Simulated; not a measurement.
## What a change does: single-point calculation on CH$_{4}$MoO$_{2}$S

System: CH$_{4}$MoO$_{2}$S, SMILES [CH3][Mo](=[O])([OH])=[S].
Method of run A: RKS wB97M-V/def2-SVP.

The geometry comes from this level: PBE0-D4/def2-TZVP. Text and figures count atoms from 1; the logs count them from 0 in places.

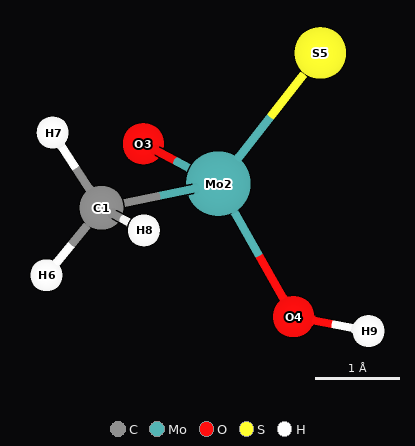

Figure 1. The structure as given in the input (ball-and-stick view, seen at an oblique angle; atoms are numbered from 1 in the order of the input). Sticks mark near contacts. Bond lengths as drawn: C–H 1.09 Å, C–Mo 2.09 Å, H–O 0.96 Å, Mo–O 1.67 to 1.86 Å and Mo–S 2.11 Å.

**The input, run A**
```yaml
crystal:
  periodic: [false, false, false]
  atoms:
    - {symbol: C, position_ang: [-0.277398, -0.693767, -1.125895]}
    - {symbol: Mo, position_ang: [0.553615, 0.300382, 0.518899]}
    - {symbol: O, position_ang: [1.952230, -0.544197, 0.858326]}
    - {symbol: O, position_ang: [-0.673821, 0.260940, 1.916513]}
    - {symbol: S, position_ang: [0.996190, 2.238385, -0.183262]}
    - {symbol: H, position_ang: [-0.519127, -1.710951, -0.801221]}
    - {symbol: H, position_ang: [0.436047, -0.736752, -1.950269]}
    - {symbol: H, position_ang: [-1.181613, -0.175413, -1.452016]}
    - {symbol: H, position_ang: [-1.197625, 1.015073, 2.201623]}
basis:
  gaussian: {orbitals: def2-SVP}
hamiltonian: {xc: {name: wB97M-V}}
output: {orbitals: {seedname: orbitals}}
```

Hardware: 4 CPU threads, shared host.

**Output (run A)**
```
Functional definition: wB97M-V
  parameter omega = 0.3/bohr
  parameter cx = 0.15
  parameter cx01 = 1.007
  parameter cx10 = 0.259
  parameter css00 = 0.443
  parameter css04 = -1.437
  parameter css10 = -4.535
  parameter css20 = -3.390
  parameter css43 = 4.278
  parameter cos00 = 1.000
  parameter cos10 = 1.358
  parameter cos20 = 2.924
  parameter cos21 = -8.812
  parameter cos60 = -1.390
  parameter cos61 = 9.142
  parameter b = 6.0
  parameter c = 0.01
  gx(w, u) = 1 - cx + cx01*u + cx10*w
  gss(w, u) = css00 + css04*u^4 + css10*w + css20*w^2 + css43*w^4*u^3
  gos(w, u) = cos00 + cos10*w + (cos20 + cos21*u)*w^2 + (cos60 + cos61*u)*w^6
  exchange = spin_sum(e_x_unif_sr(omega)*gx(b97_w, b97_u_x)) + cx*exact_x_sr(omega) + exact_x_lr(omega)
  correlation = spin_sum(e_c_pw_mod_same_spin*gss(b97_w, b97_u_same))
      + integral(e_c_pw_mod_opposite_spin*gos(b97_w_opposite, b97_u_opposite)) + vv10(b, c)
1202 factors; their error is unknown
284 factors; integrals over basis functions are off by at most 7.8e-6 eV
mean field evaluation 1: about -17866.3291 eV, gradient 7.6e1 eV
mean field evaluation 2: about -17815.5309 eV, gradient 1.9e2 eV
mean field evaluation 4: about -17877.6286 eV, gradient 1.1e1 eV
mean field evaluation 8: about -17877.8397 eV, gradient 1.7e-1 eV
mean field evaluation 16: about -17877.8645 eV, gradient 1.2e-3 eV
mean field -17877.86452279 eV, -656.9994031608 hartree, gradient 2.3e-5 eV, S^2 0.000000; 0 other end points of the search recorded, 0 dependent functions left out
reference -17877.86460764 eV, -656.9994062789 hartree; 28, 28 occupied and 83, 83 virtual orbitals, 1202 factors
Total energy: -17877.86460764 eV, -656.9994062789 hartree
```

The input of run B differs as follows (lines with − go, lines with + come):
```diff
-  gaussian: {orbitals: def2-SVP}
+  gaussian: {orbitals: "def2-QZVPP.json"}
```

What does this change do to the results?

The total energy of run B is 267.7 kcal/mol lower, which measures the change of settings and not a stability. The HOMO goes from −9.81 to −9.86 eV. The LUMO goes from −0.74 to −0.86 eV. The basis functions go from 111 to 442.

**Output (run B)**
```
Functional definition: wB97M-V
  parameter omega = 0.3/bohr
  parameter cx = 0.15
  parameter cx01 = 1.007
  parameter cx10 = 0.259
  parameter css00 = 0.443
  parameter css04 = -1.437
  parameter css10 = -4.535
  parameter css20 = -3.390
  parameter css43 = 4.278
  parameter cos00 = 1.000
  parameter cos10 = 1.358
  parameter cos20 = 2.924
  parameter cos21 = -8.812
  parameter cos60 = -1.390
  parameter cos61 = 9.142
  parameter b = 6.0
  parameter c = 0.01
  gx(w, u) = 1 - cx + cx01*u + cx10*w
  gss(w, u) = css00 + css04*u^4 + css10*w + css20*w^2 + css43*w^4*u^3
  gos(w, u) = cos00 + cos10*w + (cos20 + cos21*u)*w^2 + (cos60 + cos61*u)*w^6
  exchange = spin_sum(e_x_unif_sr(omega)*gx(b97_w, b97_u_x)) + cx*exact_x_sr(omega) + exact_x_lr(omega)
  correlation = spin_sum(e_c_pw_mod_same_spin*gss(b97_w, b97_u_same))
      + integral(e_c_pw_mod_opposite_spin*gos(b97_w_opposite, b97_u_opposite)) + vv10(b, c)
1523 factors; their error is unknown
362 factors; integrals over basis functions are off by at most 2.7e-5 eV
mean field evaluation 1: about -17876.5491 eV, gradient 8.6e1 eV
mean field evaluation 2: about -17824.0521 eV, gradient 2.0e2 eV
mean field evaluation 4: about -17889.1648 eV, gradient 1.3e1 eV
mean field evaluation 8: about -17889.4604 eV, gradient 1.8e-1 eV
mean field evaluation 16: about -17889.4737 eV, gradient 3.6e-3 eV
mean field -17889.47366326 eV, -657.4260312040 hartree, gradient 4.4e-5 eV, S^2 0.000000; 0 other end points of the search recorded, 0 dependent functions left out
reference -17889.47372720 eV, -657.4260335539 hartree; 28, 28 occupied and 414, 414 virtual orbitals, 1523 factors
Total energy: -17889.47372720 eV, -657.4260335539 hartree
```

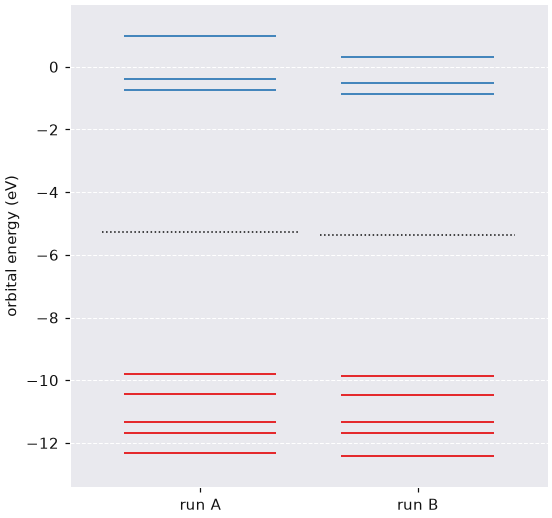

Figure 2. The five highest filled and three lowest empty orbital energies of the two runs; the dotted lines part filled from empty levels. The HOMO–LUMO gap is 9.07 eV in run A and 9.00 eV in run B.

**The two runs side by side**

| quantity | run A | run B |
| --- | --- | --- |
| outcome | converged | converged |
| total energy (hartree) | −656.999406 | −657.426034 |
| HOMO (eV) | −9.81 | −9.86 |
| LUMO (eV) | −0.74 | −0.86 |
| basis functions | 111 | 442 |
| wall time (shared host) | 6 s | 23 s |
